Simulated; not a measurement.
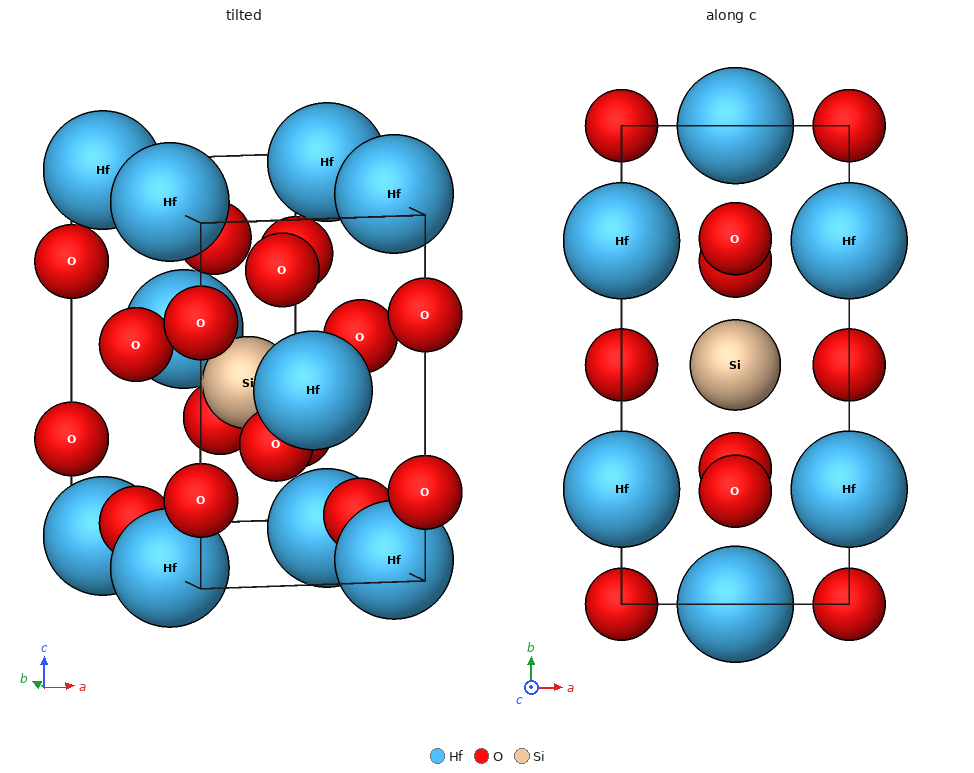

Crystal structure, spheres-only style, seen slightly off an axis and along the c axis. The frame is the conventional unit cell; atoms at its boundary are shown with their periodic copies.

Hf₃SiO₈, space group Pmm2 (No. 25), a = 3.39 Å, b = 7.13 Å, c = 5.38 Å, α = 90.00°, β = 90.00°, γ = 90.00°.

All computed values are from difference of finished runs, DFT, PBE, plane waves, PAW. Settings: plane waves up to 420 eV.

> What does the calculation say: metal or gapped?

A semiconductor at this level, with a gap of 2.97 eV.

The structure comes from a structure type filled with these elements by a generator (whether the compound takes this form wasn't checked). Earlier steps of the study may have refined or changed the cell and positions. It went into a calculation with the program.
